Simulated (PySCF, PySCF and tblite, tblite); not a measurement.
# C9H10O: conformers and averaged spectra

Aim: find the conformers of C9H10O (`C=Cc1ccc(C)cc1O`), weigh them, and average their properties.

Computed with tblite 0.8.0 (tight binding) and PySCF 2.14.0 (DFT, with response routines of our own); each step states its level. Atoms count from 0 throughout.

## 1. The starting structure

20 atoms, charge 0, multiplicity 1; geometry from: MMFF94s geometry.

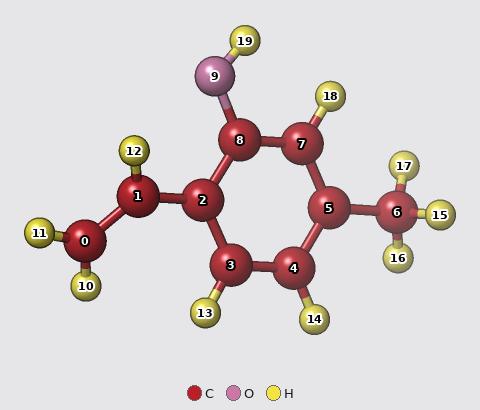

The starting geometry (carbon red, oxygen pink, hydrogen yellow), atoms numbered.

## 2. GFN2-xTB relaxation, conformer 1

What the job is given:

```
{"job": {"xc": "GFN2-xTB", "basis": "xTB", "kind": "relax"}, "charge": 0, "multiplicity": 1}
C      3.482900     0.719300    -0.071000
C      2.543200    -0.047600     0.501200
C      1.107600     0.002800     0.252700
C      0.464300     1.215100    -0.108000
C     -0.917300     1.255000    -0.311600
C     -1.702600     0.103400    -0.196400
C     -3.181700     0.170400    -0.400200
C     -1.076000    -1.089500     0.189600
C      0.303700    -1.140600     0.405000
O      0.877200    -2.324000     0.778100
H      3.226300     1.473800    -0.811900
H      4.519700     0.591400     0.179200
H      2.861500    -0.812400     1.230200
H      1.040800     2.126800    -0.194200
H     -1.378800     2.215300    -0.582200
H     -3.682600     0.397900     0.563100
H     -3.443300     0.940600    -1.126500
H     -3.566600    -0.791300    -0.776300
H     -1.688100    -1.984300     0.316400
H      0.204800    -3.011300     0.801000
```

Command:

```sh
OMP_NUM_THREADS=1 python ens_run.py task.json out
```

This one command runs the whole study; its stages follow in the order run.

Log:

```text
step      E/eV     max force
  0    -772.78778    1.029
  1    -772.83446    0.592
  2    -772.85090    0.338
  3    -772.86372    0.232
  4    -772.86644    0.174
  5    -772.86798    0.119
  6    -772.86985    0.090
  7    -772.87142    0.098
  8    -772.87274    0.079
  9    -772.87359    0.076
 10    -772.87437    0.069
 11    -772.87517    0.066
 12    -772.87575    0.061
 13    -772.87604    0.038
 14    -772.87604    0.038
 15    -772.87615    0.035
 16    -772.87650    0.034
 17    -772.87658    0.032
 18    -772.87673    0.036
 19    -772.87693    0.031
 20    -772.87704    0.028
 21    -772.87720    0.032
 22    -772.87734    0.032
 23    -772.87753    0.033
 24    -772.87776    0.040
 25    -772.87807    0.046
 26    -772.87842    0.043
 27    -772.87882    0.053
 28    -772.87922    0.054
 29    -772.87953    0.045
 30    -772.87975    0.043
 31    -772.87996    0.038
 32    -772.88023    0.044
 33    -772.88059    0.045
 34    -772.88099    0.048
 35    -772.88136    0.038
 36    -772.88167    0.050
 37    -772.88196    0.045
 38    -772.88224    0.036
 39    -772.88250    0.033
 40    -772.88275    0.037
 41    -772.88301    0.047
 42    -772.88329    0.040
 43    -772.88353    0.059
 44    -772.88380    0.047
 45    -772.88402    0.031
 46    -772.88419    0.022
 47    -772.88426    0.020
 48    -772.88437    0.020
 49    -772.88444    0.022
 50    -772.88451    0.015
 51    -772.88456    0.016
 52    -772.88462    0.016
 53    -772.88469    0.021
 54    -772.88477    0.020
 55    -772.88485    0.020
 56    -772.88492    0.015
 57    -772.88497    0.014
 58    -772.88500    0.013
 59    -772.88503    0.015
 60    -772.88507    0.017
 61    -772.88513    0.022
 62    -772.88521    0.022
 63    -772.88527    0.021
 64    -772.88534    0.017
 65    -772.88543    0.025
 66    -772.88557    0.037
 67    -772.88573    0.036
 68    -772.88586    0.022
 69    -772.88593    0.017
 70    -772.88598    0.018
 71    -772.88603    0.025
 72    -772.88608    0.018
 73    -772.88613    0.010
 74    -772.88614    0.010
 75    -772.88617    0.011
 76    -772.88621    0.013
 77    -772.88625    0.012
 78    -772.88628    0.013
 79    -772.88631    0.012
 80    -772.88633    0.013
 81    -772.88635    0.012
 82    -772.88636    0.012
 83    -772.88638    0.010
 84    -772.88641    0.012
 85    -772.88643    0.013
 86    -772.88645    0.009
 87    -772.88646    0.008
 88    -772.88647    0.007
 89    -772.88647    0.005
 90    -772.88647    0.004
 91    -772.88648    0.005
 92    -772.88648    0.005
 93    -772.88649    0.007
 94    -772.88650    0.005
 95    -772.88650    0.005
 96    -772.88651    0.004
 97    -772.88651    0.004
 98    -772.88651    0.004
```

Gain 0.099 eV; displacement 0.21 Å root mean square.

**GFN2-xTB relaxation, conformer 2**

What the job is given:

```
{"job": {"xc": "GFN2-xTB", "basis": "xTB", "kind": "relax"}, "charge": 0, "multiplicity": 1}
C      3.366200     0.319700     0.333200
C      2.387100     0.555800    -0.574500
C      0.984000     0.286100    -0.283500
C      0.095000     1.387900    -0.292500
C     -1.268000     1.198000    -0.016900
C     -1.780700    -0.076500     0.240700
C     -3.240500    -0.273100     0.486500
C     -0.899600    -1.167000     0.222200
C      0.457200    -0.991600    -0.042800
O      1.215800    -2.123000    -0.061700
H      3.137800    -0.076500     1.320600
H      4.389800     0.548900     0.105500
H      2.618900     0.984800    -1.524600
H      0.470400     2.384100    -0.479700
H     -1.930700     2.072700    -0.027800
H     -3.683100     0.605900     0.982400
H     -3.757700    -0.455100    -0.453300
H     -3.413300    -1.133300     1.157200
H     -1.280100    -2.173700     0.403300
H      2.126200    -1.863600    -0.318000
```

Log:

```text
step      E/eV     max force
  0    -772.69635    2.343
  1    -772.76377    1.820
  2    -772.79812    0.353
  3    -772.80642    0.217
  4    -772.81259    0.136
  5    -772.81381    0.085
  6    -772.81474    0.088
  7    -772.81575    0.099
  8    -772.81689    0.099
  9    -772.81800    0.080
 10    -772.81927    0.100
 11    -772.82091    0.113
 12    -772.82298    0.122
 13    -772.82522    0.097
 14    -772.82725    0.085
 15    -772.82893    0.085
 16    -772.83047    0.110
 17    -772.83220    0.129
 18    -772.83423    0.113
 19    -772.83648    0.107
 20    -772.83876    0.156
 21    -772.84083    0.145
 22    -772.84246    0.098
 23    -772.84381    0.083
 24    -772.84503    0.094
 25    -772.84612    0.074
 26    -772.84720    0.074
 27    -772.84843    0.088
 28    -772.84986    0.088
 29    -772.85131    0.106
 30    -772.85262    0.091
 31    -772.85373    0.087
 32    -772.85472    0.075
 33    -772.85566    0.074
 34    -772.85661    0.071
 35    -772.85771    0.074
 36    -772.85912    0.085
 37    -772.86042    0.092
 38    -772.86153    0.085
 39    -772.86253    0.076
 40    -772.86338    0.077
 41    -772.86408    0.055
 42    -772.86461    0.047
 43    -772.86510    0.047
 44    -772.86560    0.052
 45    -772.86607    0.051
 46    -772.86640    0.040
 47    -772.86661    0.040
 48    -772.86677    0.038
 49    -772.86677    0.038
 50    -772.86685    0.033
 51    -772.86699    0.026
 52    -772.86708    0.038
 53    -772.86727    0.030
 54    -772.86742    0.034
 55    -772.86754    0.024
 56    -772.86762    0.022
 57    -772.86770    0.021
 58    -772.86779    0.020
 59    -772.86785    0.019
 60    -772.86791    0.018
 61    -772.86796    0.017
 62    -772.86802    0.018
 63    -772.86806    0.013
 64    -772.86808    0.013
 65    -772.86810    0.013
 66    -772.86812    0.012
 67    -772.86815    0.012
 68    -772.86818    0.013
 69    -772.86821    0.013
 70    -772.86823    0.011
 71    -772.86826    0.013
 72    -772.86828    0.012
 73    -772.86830    0.009
 74    -772.86831    0.010
 75    -772.86833    0.016
 76    -772.86835    0.017
 77    -772.86837    0.013
 78    -772.86839    0.009
 79    -772.86840    0.007
 80    -772.86841    0.007
 81    -772.86842    0.007
 82    -772.86843    0.007
 83    -772.86844    0.010
 84    -772.86846    0.010
 85    -772.86847    0.008
 86    -772.86848    0.008
 87    -772.86849    0.007
 88    -772.86850    0.009
 89    -772.86851    0.008
 90    -772.86852    0.008
 91    -772.86853    0.006
 92    -772.86854    0.008
 93    -772.86855    0.010
 94    -772.86856    0.010
 95    -772.86857    0.008
 96    -772.86858    0.006
 97    -772.86859    0.006
 98    -772.86860    0.006
 99    -772.86860    0.004
100    -772.86860    0.004
```

The energy fell by 0.172 eV, and the atoms moved 0.20 Å (root mean square).

## 3. GFN2-xTB relaxation, conformer 3

What the job is given:

```
{"job": {"xc": "GFN2-xTB", "basis": "xTB", "kind": "relax"}, "charge": 0, "multiplicity": 1}
C     -3.370700    -0.461800    -0.271000
C     -2.453700     0.012000     0.561800
C     -1.004700    -0.015400     0.265200
C     -0.372400    -1.226000     0.010900
C      1.002900    -1.282300    -0.222600
C      1.758700    -0.106300    -0.248100
C      3.245600    -0.155000    -0.478100
C      1.136300     1.119700     0.017300
C     -0.238200     1.155500     0.254800
O     -0.786100     2.398800     0.468800
H     -3.124700    -0.877800    -1.241200
H     -4.434900    -0.432200    -0.002000
H     -2.734700     0.429900     1.543700
H     -0.931200    -2.164400     0.035100
H      1.475400    -2.234800    -0.404100
H      3.764300    -0.274400     0.492400
H      3.510800    -0.992400    -1.124900
H      3.596300     0.751800    -0.961000
H      1.699000     2.044300     0.027900
H     -1.743100     2.321500     0.407400
```

Log:

```text
step      E/eV     max force
  0    -772.73823    0.788
  1    -772.77095    0.377
  2    -772.78447    0.247
  3    -772.79461    0.196
  4    -772.79646    0.164
  5    -772.79818    0.111
  6    -772.80038    0.137
  7    -772.80223    0.149
  8    -772.80420    0.101
  9    -772.80580    0.090
 10    -772.80756    0.137
 11    -772.80948    0.160
 12    -772.81119    0.104
 13    -772.81228    0.072
 14    -772.81303    0.077
 15    -772.81383    0.107
 16    -772.81484    0.111
 17    -772.81598    0.082
 18    -772.81715    0.087
 19    -772.81835    0.081
 20    -772.81963    0.098
 21    -772.82097    0.085
 22    -772.82230    0.089
 23    -772.82372    0.103
 24    -772.82529    0.103
 25    -772.82700    0.108
 26    -772.82850    0.073
 27    -772.82968    0.078
 28    -772.83081    0.091
 29    -772.83204    0.086
 30    -772.83323    0.068
 31    -772.83435    0.082
 32    -772.83538    0.078
 33    -772.83644    0.074
 34    -772.83756    0.086
 35    -772.83889    0.070
 36    -772.84015    0.075
 37    -772.84159    0.081
 38    -772.84292    0.087
 39    -772.84409    0.103
 40    -772.84530    0.101
 41    -772.84677    0.120
 42    -772.84845    0.119
 43    -772.85014    0.084
 44    -772.85071    0.056
 45    -772.85115    0.044
 46    -772.85167    0.058
 47    -772.85199    0.054
 48    -772.85221    0.038
 49    -772.85221    0.038
 50    -772.85231    0.027
 51    -772.85257    0.039
 52    -772.85267    0.029
 53    -772.85283    0.028
 54    -772.85296    0.036
 55    -772.85311    0.035
 56    -772.85326    0.029
 57    -772.85339    0.025
 58    -772.85348    0.026
 59    -772.85355    0.027
 60    -772.85361    0.021
 61    -772.85368    0.019
 62    -772.85376    0.023
 63    -772.85383    0.022
 64    -772.85391    0.020
 65    -772.85398    0.017
 66    -772.85405    0.019
 67    -772.85411    0.020
 68    -772.85417    0.023
 69    -772.85423    0.019
 70    -772.85429    0.018
 71    -772.85435    0.018
 72    -772.85441    0.021
 73    -772.85447    0.021
 74    -772.85455    0.021
 75    -772.85463    0.024
 76    -772.85470    0.019
 77    -772.85476    0.025
 78    -772.85483    0.024
 79    -772.85489    0.017
 80    -772.85493    0.015
 81    -772.85497    0.013
 82    -772.85500    0.013
 83    -772.85502    0.013
 84    -772.85505    0.013
 85    -772.85507    0.010
 86    -772.85509    0.011
 87    -772.85512    0.013
 88    -772.85514    0.013
 89    -772.85517    0.010
 90    -772.85518    0.009
 91    -772.85520    0.009
 92    -772.85521    0.008
 93    -772.85522    0.010
 94    -772.85524    0.011
 95    -772.85526    0.012
 96    -772.85529    0.013
 97    -772.85531    0.009
 98    -772.85533    0.008
 99    -772.85534    0.008
100    -772.85535    0.007
101    -772.85536    0.006
102    -772.85536    0.005
103    -772.85537    0.004
```

Gain 0.117 eV; displacement 0.24 Å root mean square.

**GFN2-xTB relaxation, conformer 4**

What the job is given:

```
{"job": {"xc": "GFN2-xTB", "basis": "xTB", "kind": "relax"}, "charge": 0, "multiplicity": 1}
C     -3.429100     0.514400    -0.090400
C     -2.469600     0.022400    -0.871400
C     -1.034800     0.001300    -0.478900
C     -0.117700     0.477300    -1.433800
C      1.252100     0.470200    -1.138100
C      1.720800     0.008300     0.083800
C      3.198700    -0.015600     0.369400
C      0.816300    -0.480200     1.027800
C     -0.554900    -0.489000     0.740600
O     -1.436700    -0.994500     1.670100
H     -3.233700     0.933800     0.888900
H     -4.473000     0.505600    -0.422200
H     -2.708700    -0.381900    -1.832700
H     -0.453000     0.842800    -2.391300
H      1.943600     0.848600    -1.896400
H      3.621300    -0.972600     0.063300
H      3.714700     0.796700    -0.146800
H      3.388300     0.106600     1.443400
H      1.174400    -0.867000     1.977400
H     -0.924100    -1.316700     2.434400
```

Log:

```text
step      E/eV     max force
  0    -772.70373    1.350
  1    -772.75056    0.558
  2    -772.76649    0.335
  3    -772.77809    0.284
  4    -772.78324    0.254
  5    -772.78522    0.096
  6    -772.78626    0.100
  7    -772.78733    0.086
  8    -772.78800    0.070
  9    -772.78864    0.064
 10    -772.78939    0.091
 11    -772.79038    0.108
 12    -772.79148    0.079
 13    -772.79250    0.084
 14    -772.79337    0.076
 15    -772.79425    0.088
 16    -772.79531    0.092
 17    -772.79660    0.098
 18    -772.79804    0.092
 19    -772.79951    0.087
 20    -772.80094    0.096
 21    -772.80236    0.104
 22    -772.80375    0.098
 23    -772.80510    0.081
 24    -772.80648    0.071
 25    -772.80800    0.090
 26    -772.80972    0.109
 27    -772.81147    0.099
 28    -772.81295    0.110
 29    -772.81403    0.102
 30    -772.81493    0.078
 31    -772.81592    0.098
 32    -772.81709    0.097
 33    -772.81832    0.110
 34    -772.81935    0.183
 35    -772.82069    0.108
 36    -772.82216    0.078
 37    -772.82459    0.094
 38    -772.82562    0.106
 39    -772.82701    0.083
 40    -772.82815    0.124
 41    -772.82929    0.091
 42    -772.83062    0.075
 43    -772.83170    0.070
 44    -772.83268    0.069
 45    -772.83353    0.080
 46    -772.83464    0.073
 47    -772.83556    0.068
 48    -772.83646    0.073
 49    -772.83727    0.081
 50    -772.83807    0.077
 51    -772.83877    0.071
 52    -772.83949    0.076
 53    -772.84030    0.055
 54    -772.84144    0.061
 55    -772.84194    0.049
 56    -772.84268    0.047
 57    -772.84310    0.041
 58    -772.84353    0.044
 59    -772.84392    0.050
 60    -772.84430    0.046
 61    -772.84469    0.049
 62    -772.84498    0.048
 63    -772.84524    0.036
 64    -772.84524    0.036
 65    -772.84535    0.030
 66    -772.84559    0.036
 67    -772.84573    0.054
 68    -772.84592    0.031
 69    -772.84606    0.031
 70    -772.84621    0.028
 71    -772.84637    0.035
 72    -772.84656    0.034
 73    -772.84673    0.034
 74    -772.84690    0.029
 75    -772.84711    0.036
 76    -772.84735    0.042
 77    -772.84758    0.040
 78    -772.84776    0.031
 79    -772.84794    0.031
 80    -772.84815    0.038
 81    -772.84838    0.051
 82    -772.84858    0.047
 83    -772.84877    0.032
 84    -772.84900    0.036
 85    -772.84926    0.044
 86    -772.84949    0.044
 87    -772.84966    0.034
 88    -772.84980    0.026
 89    -772.84993    0.025
 90    -772.85007    0.028
 91    -772.85020    0.026
 92    -772.85031    0.023
 93    -772.85042    0.026
 94    -772.85050    0.021
 95    -772.85056    0.016
 96    -772.85060    0.014
 97    -772.85065    0.015
 98    -772.85070    0.013
 99    -772.85073    0.012
100    -772.85077    0.012
101    -772.85081    0.016
102    -772.85086    0.019
103    -772.85092    0.018
104    -772.85097    0.019
105    -772.85100    0.020
106    -772.85104    0.016
107    -772.85108    0.017
108    -772.85113    0.016
109    -772.85117    0.014
110    -772.85122    0.014
111    -772.85125    0.011
112    -772.85128    0.011
113    -772.85130    0.012
114    -772.85134    0.014
115    -772.85140    0.016
116    -772.85146    0.018
117    -772.85150    0.014
118    -772.85154    0.012
119    -772.85158    0.017
120    -772.85165    0.020
121    -772.85174    0.023
122    -772.85184    0.019
123    -772.85194    0.022
124    -772.85207    0.029
125    -772.85226    0.037
126    -772.85246    0.029
127    -772.85261    0.021
128    -772.85270    0.020
129    -772.85278    0.024
130    -772.85286    0.022
131    -772.85293    0.030
132    -772.85294    0.042
133    -772.85300    0.013
134    -772.85303    0.012
135    -772.85311    0.017
136    -772.85317    0.025
137    -772.85321    0.011
138    -772.85323    0.011
139    -772.85325    0.010
140    -772.85326    0.008
141    -772.85328    0.007
142    -772.85329    0.006
143    -772.85330    0.005
144    -772.85331    0.005
145    -772.85331    0.006
146    -772.85332    0.005
147    -772.85332    0.003
```

Relaxing gained 0.150 eV and moved the atoms by 0.43 Å on average (rms).

## 4. Shieldings, conformer 1: B3LYP/pcSseg-1 in methanol

What the job is given:

```
{"job": {"xc": "B3LYP", "basis": "pcSseg-1", "solvent": "methanol", "kind": "nmr", "pop": true}, "charge": 0, "multiplicity": 1}
C      3.453873     0.800707     0.100698
C      2.540810    -0.125617     0.367840
C      1.102986    -0.012415     0.168230
C      0.472097     1.158664    -0.245646
C     -0.895260     1.225082    -0.421905
C     -1.693932     0.112883    -0.188725
C     -3.181403     0.176671    -0.353337
C     -1.082039    -1.061221     0.226628
C      0.290794    -1.135285     0.406784
O      0.878369    -2.296298     0.814225
H      3.208896     1.765274    -0.310248
H      4.499109     0.620649     0.284376
H      2.855890    -1.079109     0.769385
H      1.068199     2.038609    -0.429346
H     -1.350113     2.150470    -0.743806
H     -3.653013     0.397878     0.604948
H     -3.459612     0.959468    -1.054552
H     -3.575036    -0.773152    -0.708923
H     -1.686587    -1.940814     0.414692
H      0.200823    -2.971766     0.936841
```

Log:

```text
coarse grid: 17064 points
cycle   1  E = -423.9579425442  dE =  1.649e+00  |g| = 7.171e-01  |ddm| = 4.544e+00
cycle   2  E = -423.9006493961  dE =  5.729e-02  |g| = 9.285e-01  |ddm| = 1.627e+00
cycle   3  E = -424.0630855264  dE = -1.624e-01  |g| = 1.385e-01  |ddm| = 9.777e-01
cycle   4  E = -424.0670647169  dE = -3.979e-03  |g| = 3.018e-02  |ddm| = 1.495e-01
cycle   5  E = -424.0672574233  dE = -1.927e-04  |g| = 1.135e-02  |ddm| = 3.801e-02
cycle   6  E = -424.0672855499  dE = -2.813e-05  |g| = 3.169e-03  |ddm| = 1.078e-02
cycle   7  E = -424.0672877007  dE = -2.151e-06  |g| = 1.026e-03  |ddm| = 3.215e-03
final grid: 165800 points
cycle   8  E = -424.1575888118  dE = -5.099e-05  |g| = 6.888e-03  |ddm| = 5.457e-02
cycle   9  E = -424.1575831925  dE =  5.619e-06  |g| = 8.453e-03  |ddm| = 1.450e-02
cycle  10  E = -424.1576004387  dE = -1.725e-05  |g| = 1.724e-03  |ddm| = 8.766e-03
cycle  11  E = -424.1576011226  dE = -6.840e-07  |g| = 1.498e-04  |ddm| = 1.773e-03
cycle  12  E = -424.1576011246  dE = -1.927e-09  |g| = 1.273e-04  |ddm| = 2.507e-04
cycle  13  E = -424.1576011282  dE = -3.628e-09  |g| = 2.132e-05  |ddm| = 1.229e-04
cycle  14  E = -424.1576011283  dE = -8.959e-11  |g| = 7.744e-06  |ddm| = 2.465e-05
converged SCF energy = -424.1576011283

GIAO shielding tensors (ppm)
atom      isotropic    diamagn.    paramagn.     s11        s22        s33       span
  0 C       67.561     254.471    -186.910    -40.804     74.159    169.327    210.132
  1 C       44.942     244.744    -199.802    -76.428     47.518    163.737    240.165
  2 C       56.905     259.260    -202.355    -10.361     16.746    164.331    174.693
  3 C       52.481     253.750    -201.270    -52.864     36.004    174.301    227.165
  4 C       55.509     253.614    -198.105    -45.716     53.857    158.386    204.102
  5 C       33.107     263.150    -230.044    -68.483      0.414    167.389    235.872
  6 C      158.416     243.881     -85.465    137.832    151.845    185.570     47.738
  7 C       60.993     258.041    -197.048    -20.896     63.036    140.841    161.737
  8 C       19.503     255.603    -236.100    -65.429      9.974    113.965    179.395
  9 O      214.531     391.257    -176.726    161.801    234.424    247.368     85.567
 10 H       25.720      33.227      -7.507     23.233     24.008     29.917      6.684
 11 H       26.311      26.471      -0.159     24.378     24.649     29.906      5.528
 12 H       24.465      31.058      -6.593     20.554     22.467     30.374      9.820
 13 H       23.870      34.720     -10.850     19.632     23.724     28.253      8.621
 14 H       24.778      33.812      -9.034     21.200     24.673     28.460      7.260
 15 H       29.074      27.368       1.707     25.727     26.486     35.011      9.284
 16 H       29.526      28.470       1.057     24.730     28.933     34.915     10.185
 17 H       29.429      28.200       1.229     24.533     29.032     34.723     10.190
 18 H       24.878      34.819      -9.940     20.934     24.030     29.671      8.737
 19 H       26.428      32.444      -6.015     18.325     25.053     35.907     17.582
```

Wall time 81 s (1 thread of Arm Neoverse N1, shared host); peak memory 1.1 GiB.

Key values: HOMO -6.00 eV, LUMO -1.16 eV; dipole 2.88 D.

The fields below are evaluated on a grid from the run's orbitals.

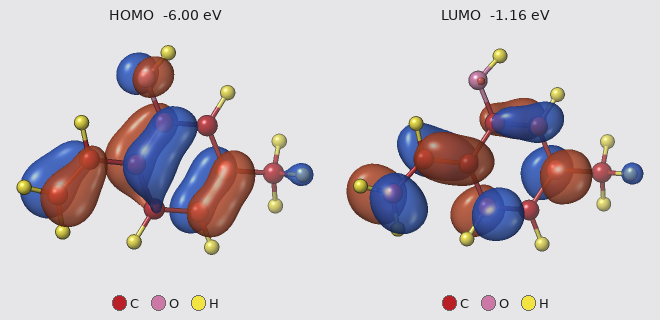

Frontier orbitals at B3LYP/pcSseg-1; each surface holds 70 % of the orbital's density, blue and red mark the sign.

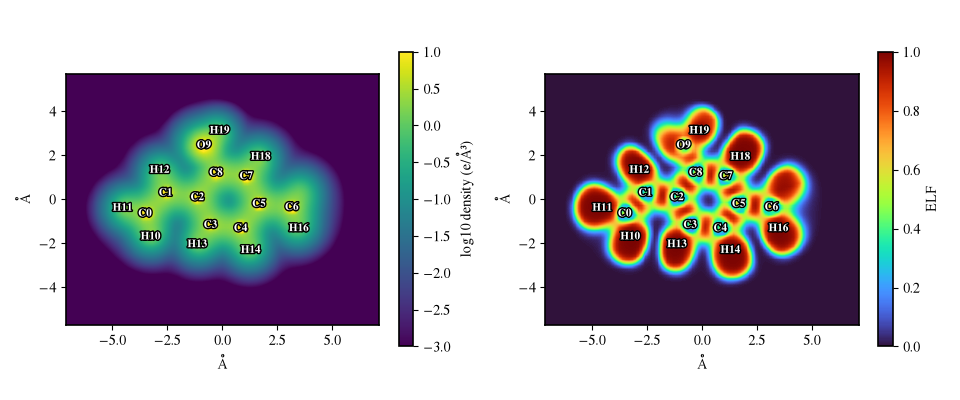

Density (left) and ELF (right) in a plane through or near 18 of the atoms.

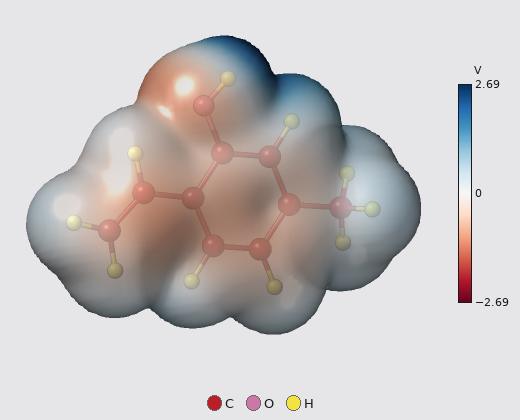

The potential that a unit positive charge feels on the 0.002 e/bohr³ surface, from -1.12 V near O9 to 2.69 V near H19.

[end of part 1 of 2]
